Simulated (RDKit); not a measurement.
**C3H2F4: geometry relaxation**

- system: C3H2F4
- method: UFF (RDKit 2026.09.1)

The geometry comes from this level: PBE0-D4/def2-TZVP.

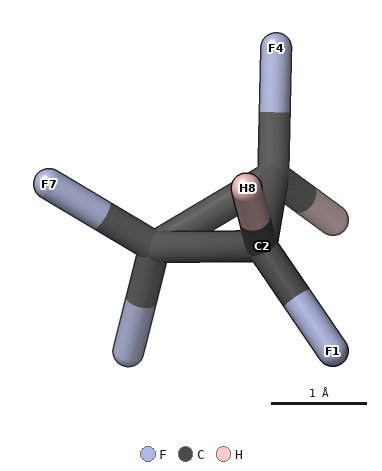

Figure 1. The input geometry (stick view, seen at a tilt; atoms are numbered from 1 in the order of the input). Bond lengths as drawn: C–C 1.49 to 1.51 Å, C–F 1.33 to 1.35 Å and C–H 1.09 Å.

The input (job.py):
```python
import json
import numpy as np
from rdkit import Chem
from rdkit.Chem import AllChem
from rdkit.Chem import rdDetermineBonds

mol = Chem.MolFromXYZFile("mol.xyz")
rdDetermineBonds.DetermineBonds(mol, charge=0)
print("perceived SMILES:", Chem.MolToSmiles(Chem.RemoveHs(mol)))
symbols = [a.GetSymbol() for a in mol.GetAtoms()]
start = mol.GetConformer().GetPositions().copy()

ff = AllChem.UFFGetMoleculeForceField(mol)
e0 = ff.CalcEnergy()
print(f"start   E = {e0:.5f} kcal/mol")
path, flag, n = [], 1, 0
while flag and n < 2000:
    flag = ff.Minimize(maxIts=20, forceTol=0.0001)
    n += 20
    path.append((n, ff.CalcEnergy(), mol.GetConformer().GetPositions().tolist()))
    print(f"{n:5d}   E = {path[-1][1]:.5f} kcal/mol")
print("converged" if flag == 0 else "iteration limit reached")
final = mol.GetConformer().GetPositions()
for a, p in zip(symbols, final):
    print(f"{a:<2} {p[0]:11.5f} {p[1]:11.5f} {p[2]:11.5f}")
print(f"energy gained {e0 - path[-1][1]:.4f} kcal/mol")
json.dump(dict(symbols=symbols, start=start.tolist(), start_energy=e0, energy=path[-1][1], final=final.tolist(), path=path, success=flag == 0), open("results.json", "w"))
```

File mol.xyz:
```
9

F     -0.903200    -0.472200     1.700300
C      0.046600    -0.463600     0.743300
C     -0.371300    -0.366400    -0.702700
F      0.251200    -1.136900    -1.617500
C      0.335400     0.769900    -0.043900
F     -0.354100     1.887100     0.180500
F      1.605800     1.035400    -0.343200
H      0.907800    -1.090600     0.958500
H     -1.429700    -0.208900    -0.892500
```

Machine: 1 thread of Intel Xeon @ 2.50GHz (Skylake/Cascade Lake), 12 GiB of memory available, shared host.

Launched with:
```bash
python job.py
```

What the program printed:
```
perceived SMILES: F[C@H]1[C@H](F)C1(F)F
start   E = 290.45135 kcal/mol
   20   E = 276.52222 kcal/mol
   40   E = 276.51155 kcal/mol
   60   E = 276.51151 kcal/mol
converged
F     -0.95499    -0.35985     1.66350
C      0.06980    -0.48309     0.74228
C     -0.40146    -0.36367    -0.70057
F      0.36873    -1.09289    -1.58884
C      0.34145     0.78436    -0.04488
F     -0.42892     1.88455     0.28643
F      1.65216     0.97060    -0.44617
H      0.93387    -1.15368     0.93492
H     -1.49213    -0.23253    -0.86387
energy gained 13.9398 kcal/mol
```

Trajectory as extended XYZ (Å, eV, eV/Å), 3 frames, from step=20 to step=60:
```
9
Properties=species:S:1:pos:R:3 step=20 energy=11.99114
F    -0.9578   -0.3651    1.6570
C     0.0721   -0.4784    0.7416
C    -0.4002   -0.3617   -0.7002
F     0.3679   -1.0973   -1.5853
C     0.3432    0.7881   -0.0469
F    -0.4279    1.8872    0.2845
F     1.6553    0.9747   -0.4437
H     0.9297   -1.1572    0.9306
H    -1.4938   -0.2363   -0.8549
9
Properties=species:S:1:pos:R:3 step=40 energy=11.99067
F    -0.9548   -0.3596    1.6636
C     0.0698   -0.4829    0.7423
C    -0.4015   -0.3637   -0.7005
F     0.3689   -1.0925   -1.5889
C     0.3414    0.7844   -0.0450
F    -0.4289    1.8846    0.2861
F     1.6522    0.9706   -0.4458
H     0.9336   -1.1541    0.9346
H    -1.4922   -0.2330   -0.8636
9
Properties=species:S:1:pos:R:3 step=60 energy=11.99067
F    -0.9550   -0.3599    1.6635
C     0.0698   -0.4831    0.7423
C    -0.4015   -0.3637   -0.7006
F     0.3687   -1.0929   -1.5888
C     0.3414    0.7844   -0.0449
F    -0.4289    1.8845    0.2864
F     1.6522    0.9706   -0.4462
H     0.9339   -1.1537    0.9349
H    -1.4921   -0.2325   -0.8639
```

Key numbers:

- outcome: converged
- total energy: 0.440649 hartree
- peak memory: 0.075 GiB

The RDKit run behind this (9 atoms in its input) took 0.28 s on one thread of Intel Xeon Platinum 8175M (Skylake/Cascade Lake). The machine was shared, so the time is rough.
